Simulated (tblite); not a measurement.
# Frequency calculation of C₂H₇Ge

The run: frequency calculation of C₂H₇Ge, multiplicity 2. Method and program: GFN2-xTB harmonic vibrations, gas phase (tblite 0.8.0).

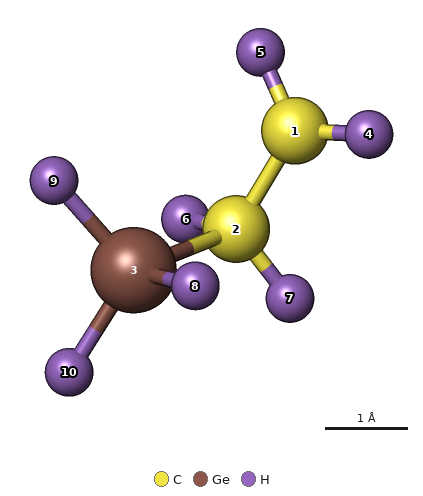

The structure as given in the input (ball-and-stick view, seen at a tilt; atoms are numbered from 1 in the order of the input). Sticks mark near contacts. Bond lengths as drawn: C–C 1.45 Å, C–Ge 2.03 Å, C–H 1.07 to 1.09 Å and Ge–H 1.50 to 1.51 Å.

**Input**
```
{"job": {"kind": "ir", "xc": "GFN2-xTB", "basis": "xTB"}, "charge": 0, "multiplicity": 2}
C     -1.273905     0.490318    -0.419587
C     -0.450967    -0.697596    -0.306409
Ge     1.433818    -0.198962     0.266421
H     -1.292385     1.058897    -1.329480
H     -1.778612     0.888904     0.439282
H     -0.823694    -1.389140     0.450254
H     -0.348796    -1.223115    -1.256606
H      2.043230     0.755879    -0.713029
H      1.410239     0.509643     1.585276
H      2.372483    -1.370661     0.401277
```

The first line tells a small driver script what to run in tblite; the rest is the geometry in Å.

Machine: 1 CPU thread, shared host.

Run as:
```bash
OMP_NUM_THREADS=1 python <driver script> task.json out
```

**Output**
```
mode    cm-1     km/mol
  1     132.2      0.19
  2     174.3      2.43
  3     239.9      0.41
  4     400.1     14.91
  5     427.6     38.17
  6     445.7     73.98
  7     553.6     30.01
  8     741.5     67.76
  9     751.6    492.37
 10     836.6    106.54
 11     861.4    145.71
 12     933.9     13.10
 13    1110.1     23.68
 14    1156.3      6.54
 15    1198.8      2.14
 16    1395.2      0.81
 17    1441.8      0.72
 18    1898.2    219.10
 19    2022.9    456.99
 20    2056.5    513.59
 21    2944.5     19.25
 22    2949.9     36.68
 23    3123.5     17.44
 24    3164.0     39.26
ZPE 185.184  H(298)-E 203.687  G(298)-E 107.512 kJ/mol  S 322.57 J/(mol K)
```

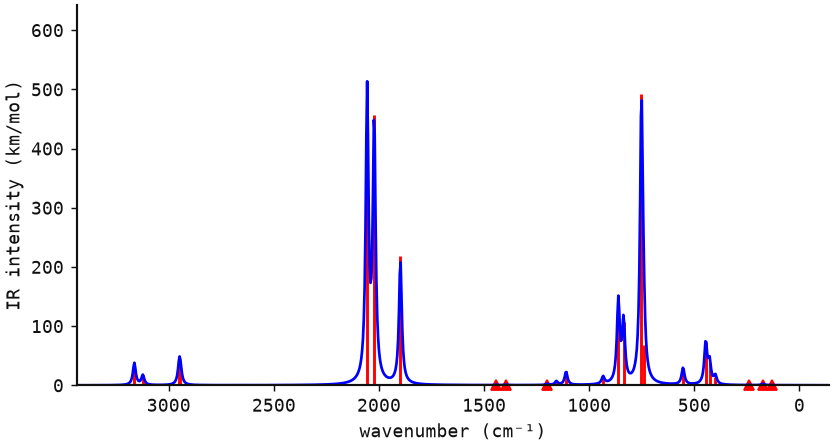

Harmonic infrared spectrum, unscaled: sticks (degenerate modes added up, dark ones marked on the axis) with a Lorentzian envelope of 16 cm⁻¹ full width, scaled to the tallest stick. 24 modes from 132 to 3164 cm⁻¹, none imaginary. The strongest line is at 2056 cm⁻¹ (514 km/mol).

**Summary**

| quantity | value |
| --- | --- |
| outcome | converged |
| total energy | −263.2240 eV |
| zero-point energy | 44.2600 kcal/mol |
| peak memory | 0.3 GiB |

Cost: the GFN2-xTB harmonic vibrations run behind this (10 atoms in its input) needed 0.17 s on one thread of Arm Neoverse V2. The machine was shared with other jobs, which can slow a run.
